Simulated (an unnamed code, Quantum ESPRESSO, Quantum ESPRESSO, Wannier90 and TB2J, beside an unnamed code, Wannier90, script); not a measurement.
# 1 ML V on Pt(001), 1 substrate layers: exchange couplings from Wannier functions

Aim: the exchange couplings of 1 ML V on Pt(001), 1 substrate layers from a Wannier model by TB2J, checked against a sum over the plane-wave states themselves.

Method: PBE, plane waves, collinear spins, in Quantum ESPRESSO, Wannier90 and TB2J, beside the unnamed code.

### Step 1. Starting point

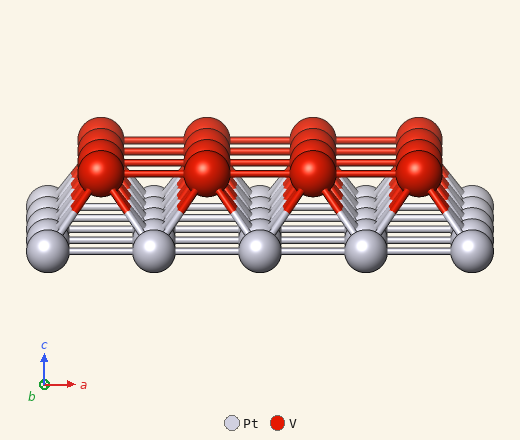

The cell as given, nearly edge on (platinum light grey, vanadium red). 4×4×1 cells are drawn. Some periodic images of atoms are drawn too.

The cell holds 2 atoms: 1 Pt and 1 V. Its edges and angles: a = 2.773 Å, b = 2.773 Å, c = 15.894 Å, α = 90.0°, β = 90.0°, γ = 90.0°. pseudomorphic film on a typed substrate lattice, hard-sphere layer spacings, unrelaxed, 14 A of vacuum. Vacuum lies along c.

 

### Step 2. The magnetic state

Isotropic couplings come from the two spin channels of a collinear state, so this run has no spin–orbit coupling. It also sets the energy scale for the windows.

Starting order: parallel moments.

File scf.in:

```
&control
  calculation = 'scf', prefix = 'w', outdir = './tmp', pseudo_dir = './pseudo'
/
&system
  ibrav = 0, nat = 2, ntyp = 2
  ecutwfc = 71
  occupations = 'smearing', smearing = 'gauss', degauss = 0.009996
  nbnd = 29
  nspin = 2
  starting_magnetization(1) = 0.050
  starting_magnetization(2) = 0.173
/
&electrons
  conv_thr = 1e-09, mixing_beta = 0.4, mixing_mode = 'plain', electron_maxstep = 100
/
CELL_PARAMETERS angstrom
 2.77313100 0.00000000 0.00000000
 0.00000000 2.77313100 0.00000000
 0.00000000 0.00000000 15.89447400
ATOMIC_SPECIES
 Pt 1.0 Pt.upf
 V 1.0 V.upf
ATOMIC_POSITIONS crystal
 Pt 0.00000000 0.00000000 0.44040500
 V 0.50000000 0.50000000 0.55959500
K_POINTS automatic
 6 6 1 0 0 0
```

Run with:

```bash
$ OMP_NUM_THREADS=1 mpirun -n 2 pw.x -nk 2 -in scf.in > scf.out
```

The log of the run:

```text
[excerpt: banner, timings and solver notes left out]
Program PWSCF v.7.5 starts
     bravais-lattice index     =            0
     lattice parameter (alat)  =       5.2405  a.u.
     unit-cell volume          =     824.8662 (a.u.)^3
     number of atoms/cell      =            2
     number of atomic types    =            2
     number of electrons       =        31.00
     number of Kohn-Sham states=           29
     kinetic-energy cutoff     =      71.0000  Ry
     charge density cutoff     =     284.0000  Ry
     scf convergence threshold =      1.0E-09
     mixing beta               =       0.4000
     number of iterations used =            8  plain     mixing
     Exchange-correlation= PBE
                           (   1   4   3   4   0   0   0)
     celldm(1)=   5.240458  celldm(2)=   0.000000  celldm(3)=   0.000000
     celldm(4)=   0.000000  celldm(5)=   0.000000  celldm(6)=   0.000000
     crystal axes: (cart. coord. in units of alat)
               a(1) = (   1.000000   0.000000   0.000000 )
               a(2) = (   0.000000   1.000000   0.000000 )
               a(3) = (   0.000000   0.000000   5.731599 )
     reciprocal axes: (cart. coord. in units 2 pi/alat)
               b(1) = (  1.000000  0.000000  0.000000 )
               b(2) = (  0.000000  1.000000  0.000000 )
               b(3) = (  0.000000  0.000000  0.174471 )
     PseudoPot. # 1 for Pt read from file:
     ./pseudo/Pt.upf
     Pseudo is Norm-conserving + core correction, Zval = 18.0
     Generated using ONCVPSP code by D. R. Hamann
     PseudoPot. # 2 for V  read from file:
     ./pseudo/V.upf
     Pseudo is Norm-conserving + core correction, Zval = 13.0
     Generated using ONCVPSP code by D. R. Hamann
     atomic species   valence    mass     pseudopotential
     Pt               18.00     1.00000     Pt( 1.00)
     V                13.00     1.00000     V ( 1.00)
     Starting magnetic structure
     atomic species   magnetization
     Pt              0.050
     V               0.173
      8 Sym. Ops. (no inversion) found
   Cartesian axes
     site n.     atom                  positions (alat units)
         1        Pt     tau(   1) = (   0.0000000   0.0000000   2.5242247  )
         2        V      tau(   2) = (   0.5000000   0.5000000   3.2073740  )
     number of k points=    10  Gaussian smearing, width (Ry)=  0.0100
[... cut ...]
          k = 0.1667-0.5000 0.0000 (  8356 PWs)   bands (ev):
   -96.8916 -62.1827 -51.1802 -50.9800 -50.9686 -36.2304 -35.9839 -35.9565
    -2.9532  -2.8440  -1.9732  -1.5654  -0.8337   1.5965   1.6369   2.1635
     2.2462   3.1786   4.3649   5.2497   6.2371   7.3843   9.6953  10.5227
    11.3032  11.3222  11.5710  12.0388  13.8410
          k = 0.3333 0.3333 0.0000 (  8354 PWs)   bands (ev):
   -96.8889 -62.1731 -51.1085 -51.1061 -50.9629 -36.1312 -36.1256 -35.9755
    -3.0388  -2.3756  -2.1915  -1.6946  -0.2843   0.3962   1.4255   2.6586
     2.9686   3.3027   3.4735   5.9318   8.7026   9.2082  10.1568  10.4848
    11.8966  12.5384  12.5623  12.8568  13.0710
          k = 0.3333-0.5000 0.0000 (  8358 PWs)   bands (ev):
   -96.8861 -62.1633 -51.1676 -51.1014 -50.9571 -36.2090 -36.1185 -35.9668
    -3.3260  -2.6520  -2.2589  -1.7331   0.0675   1.4655   2.2441   2.3762
     3.3250   3.5883   5.2480   6.0831   8.1068   8.8795  10.9348  11.6973
    12.4723  12.8041  13.0959  13.2682  13.2967
          k =-0.5000-0.5000 0.0000 (  8340 PWs)   bands (ev):
   -96.8834 -62.1536 -51.1614 -51.1614 -50.9511 -36.1983 -36.1983 -35.9583
    -3.7921  -2.5825  -2.5825  -1.9049   1.4685   2.1396   2.1396   2.2182
     3.6692   4.9794   6.0148   6.0148   9.4698  10.7493  10.7493  11.6571
    12.1055  12.3740  12.8457  14.0565  14.5141
     the Fermi energy is     1.3929 ev
!    total energy              =    -408.68667410 Ry
     estimated scf accuracy    <          4.3E-10 Ry
     smearing contrib. (-TS)   =      -0.00361426 Ry
     internal energy E=F+TS    =    -408.68305984 Ry
     The total energy is F=E-TS. E is the sum of the following terms:
     one-electron contribution =   -1453.71469635 Ry
     hartree contribution      =     723.44169328 Ry
     xc contribution           =     -70.23471596 Ry
     ewald contribution        =     391.82465919 Ry
     total magnetization       =     1.96 Bohr mag/cell
     absolute magnetization    =     2.02 Bohr mag/cell
     convergence has been achieved in  25 iterations
     XML data file, charge density, pseudopotentials, collected wavefunctions
     Called by init_run:
     Called by electrons:
     Called by c_bands:
     Called by *egterg:
     Called by h_psi:
                                        0.00s GPU  (     880 calls)
     General routines
     Parallel routines
=------------------------------------------------------------------------------=
   JOB DONE.
=------------------------------------------------------------------------------=
=------------------------------------------------------------------------------=
   JOB DONE.
=------------------------------------------------------------------------------=
```

Elapsed: 68 s, on 2 MPI ranks of Arm Neoverse V2, shared host; 2.3 min of CPU time.

Numbers from this step:

- Fermi energy: 1.393 eV
- magnetization: 1.96 μB
- absolute magnetization: 2.02 μB

Spin moment in the sphere by atom:

```csv
atom,spin moment in the sphere (μB)
Pt1,0.03
V2,1.58
```

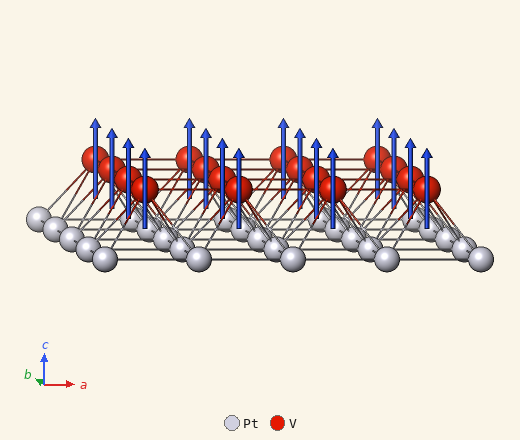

Spin moment in the sphere as arrows, the longest 1.58 μB. Up and down stand for the sign. Arrows give size and sign along the axis of quantisation, drawn up and down the page. 4×4×1 cells are drawn. Some periodic images of atoms are drawn too.

The run ends ferromagnetic; some typed moments changed sign, turned or fell under 0.15 μB.

### Step 3. States on the Wannier mesh

This interface needs every point of a uniform mesh, without symmetry, and many empty states for the outer window.

File nscf.in:

```
&control
  calculation = 'nscf', prefix = 'w', outdir = './tmp', pseudo_dir = './pseudo', verbosity = 'low'
/
&system
  ibrav = 0, nat = 2, ntyp = 2
  ecutwfc = 71
  occupations = 'smearing', smearing = 'gauss', degauss = 0.009996
  nbnd = 89
  nspin = 2
  starting_magnetization(1) = 0.050
  starting_magnetization(2) = 0.173
  nosym = .true., noinv = .true.
/
&electrons
  conv_thr = 1e-09, mixing_beta = 0.4, mixing_mode = 'plain', electron_maxstep = 100, diago_full_acc = .true.
/
CELL_PARAMETERS angstrom
 2.77313100 0.00000000 0.00000000
 0.00000000 2.77313100 0.00000000
 0.00000000 0.00000000 15.89447400
ATOMIC_SPECIES
 Pt 1.0 Pt.upf
 V 1.0 V.upf
ATOMIC_POSITIONS crystal
 Pt 0.00000000 0.00000000 0.44040500
 V 0.50000000 0.50000000 0.55959500
K_POINTS crystal
25
 0.0000000000 0.0000000000 0.0000000000 0.04000000
 0.0000000000 0.2000000000 0.0000000000 0.04000000
 0.0000000000 0.4000000000 0.0000000000 0.04000000
 ... (the rest of the uniform mesh)
```

Run with:

```bash
$ OMP_NUM_THREADS=1 mpirun -n 2 pw.x -nk 2 -in nscf.in > nscf.out
```

The log of the run:

```text
[excerpt: banner, timings and solver notes left out]
[banner, memory and clock lines left out]
     bravais-lattice index     =            0
     lattice parameter (alat)  =       5.2405  a.u.
     unit-cell volume          =     824.8662 (a.u.)^3
     number of atoms/cell      =            2
     number of atomic types    =            2
     number of electrons       =        31.00
     number of Kohn-Sham states=           89
     kinetic-energy cutoff     =      71.0000  Ry
     charge density cutoff     =     284.0000  Ry
[...]
29.9739  30.4014  30.6387  30.8644  30.9484  31.6005  32.2229  32.2413
    32.4472  32.8288  33.5912  33.7416  34.5029  34.6482  34.9495  35.1038
    35.3793  35.5551  35.8586  36.0772  36.3838  36.7678  37.1152  37.2546
    37.5504  38.1417  38.5181  38.8190  38.8326  39.8695  40.0704  40.4954
    41.0823
     the Fermi energy is     1.3680 ev
     (compare with:     1.3929 eV, computed in scf)
     XML data file, pseudopotentials, collected wavefunctions
                                        0.00s GPU  (    1194 calls)
                                        0.00s GPU  (    1194 calls)
```

It took 4.4 min on 2 MPI ranks; 8.9 min of CPU time.

### Step 4. The interface to Wannier90, spin up

Overlaps and projections are written for Wannier90; the same call with spin_component = 'down' serves the other channel.

File pw2wan.in:

```
&inputpp
  outdir = './tmp', prefix = 'w', seedname = 'w_up'
  write_mmn = .true., write_amn = .true., spin_component = 'up'
/
```

Run with:

```bash
$ OMP_NUM_THREADS=1 mpirun -n 2 pw2wannier90.x -in pw2wan.in > pw2wannier90_up.out
```

The log of the run:

```text
[excerpt: banner, timings and solver notes left out]
[banner, memory and clock lines left out]
     Reading nscf_save data
     ./tmp/w.save/
     IMPORTANT: XC functional enforced from input :
     Exchange-correlation= PBE
                           (   1   4   3   4   0   0   0)
     Any further DFT definition will be discarded
     Please, verify this is what you really want
     Reading collected, re-writing distributed wavefunctions
      Spin CASE ( up )
  Wannier mode is: standalone
  -----------------
  *** Reading nnkp
  -----------------
[...]
[... cut ...]
    0.500000    0.500000    3.207345  2  4  1    1.000000
    0.500000    0.500000    3.207345  2  5  1    1.000000
  Reading data about k-point neighbours
  All neighbours are found
  Opening pp-files
  *** Compute  A projections
  Number of local k points =       50
  AMN calculated
  ---------------
  *** Compute  M
  ---------------
  Number of local k points =       50
  MMN calculated
  *** Orbital terms are not computed
  *** SHC terms are not computed
  ----------------
  *** Write bands
  ----------------
  *** Plot info is not printed
  *** Parity info is not printed
  ------------
  *** Stop pp
  ------------
     Internal routines:
     Internal routines:
```

Wall time 27 s (2 MPI ranks); 54 s of CPU time.

### Step 5. Subspace and localisation, spin up

Wannier90 first disentangles the subspace, then fixes the gauge.

File w_up.win:

```
num_wann = 18
num_bands = 81
exclude_bands = 1-8
dis_win_max = 39.85
dis_froz_max = 4.39
dis_num_iter = 200
dis_conv_tol = 1e-7
dis_mix_ratio = 0.8
num_iter = 100
conv_tol = 1e-6
conv_window = 4
num_print_cycles = 50
guiding_centres = true
write_hr = true
write_xyz = true
begin projections
f=0.000000,0.000000,0.440405:s;p;d
f=0.500000,0.500000,0.559595:s;p;d
end projections
begin unit_cell_cart
ang
 2.77313100 0.00000000 0.00000000
 0.00000000 2.77313100 0.00000000
 0.00000000 0.00000000 15.89447400
end unit_cell_cart
begin atoms_frac
Pt 0.00000000 0.00000000 0.44040500
V 0.50000000 0.50000000 0.55959500
end atoms_frac
mp_grid = 5 5 1
begin kpoints
 0.0000000000 0.0000000000 0.0000000000
 0.0000000000 0.2000000000 0.0000000000
 0.0000000000 0.4000000000 0.0000000000
 ... (the rest of the uniform mesh)
end kpoints
```

Run with:

```bash
$ OMP_NUM_THREADS=1 mpirun -n 2 wannier90.x w_up > wannier90_up.out
```

The log of the run:

```text
[excerpt: banners, tables of k-points and intermediate centres left out]
                                    SYSTEM
                                    ------
                              Lattice Vectors (Ang)
                    a_1     2.773131   0.000000   0.000000
                    a_2     0.000000   2.773131   0.000000
                    a_3     0.000000   0.000000  15.894474
                   Unit Cell Volume:     122.23257  (Ang^3)
                        Reciprocal-Space Vectors (Ang^-1)
                    b_1     2.265737   0.000000   0.000000
[...]
 All done: wannier90 exiting
```

Wannier90's subspace iteration was stopped at its cap, which is common practice; the check of the interpolation is the first test of the model.

Numbers from this step:

| Property | Result |
| --- | --- |
| gauge-invariant spread | 14.77 Å² |
| diagonal spread | 0.02203 Å² |
| off-diagonal spread | 4.454 Å² |
| total spread | 19.25 Å² |

Interpolated by postw90 (geninterp) along a path through the zone, the model misses the run's bands near the Fermi energy by 15 meV r.m.s. (72 meV at most).

### Step 6. Subspace and localisation, spin down

w_dn.win is the same file as w_up.win; the overlaps are those of the other spin channel.

Run with:

```bash
$ OMP_NUM_THREADS=1 mpirun -n 2 wannier90.x w_dn > wannier90_dn.out
```

The log of the run:

```text
[excerpt: banners, tables of k-points and intermediate centres left out]
                                    SYSTEM
                                    ------
                              Lattice Vectors (Ang)
                    a_1     2.773131   0.000000   0.000000
                    a_2     0.000000   2.773131   0.000000
                    a_3     0.000000   0.000000  15.894474
                   Unit Cell Volume:     122.23257  (Ang^3)
                        Reciprocal-Space Vectors (Ang^-1)
                    b_1     2.265737   0.000000   0.000000
[...]
 All done: wannier90 exiting
```

Wannier90's subspace iteration was stopped at its cap, which is common practice; the check of the interpolation is the first test of the model.

This step gave:

* gauge-invariant spread: 15.16 Å²
* diagonal spread: 0.02834 Å²
* off-diagonal spread: 4.892 Å²
* total spread: 20.08 Å²

Interpolated by postw90 (geninterp) along a path through the zone, the model misses the run's bands near the Fermi energy by 13 meV r.m.s. (49 meV at most).

[end of part 1 of 2]

[Logs and program files are shortened in this print: banners, set-up blocks, solver, clock and traceback lines can be left out without a mark of their own.]

[Logs are printed without paths, hosts, clocks, repeated set-up lines and the standing remarks that a program may print on its own settings, such as how far it seeks lower states.]

[Hosts, paths, dates, database ids (printed as entryN), source tags and the programs' standing remarks are cut or masked in the printed files.]

[Where a cell is said to come from a database of computed structures, the database is the Materials Project.]

[Lattice constants of own cells that a recipe calls measured were typed without a cited source.]
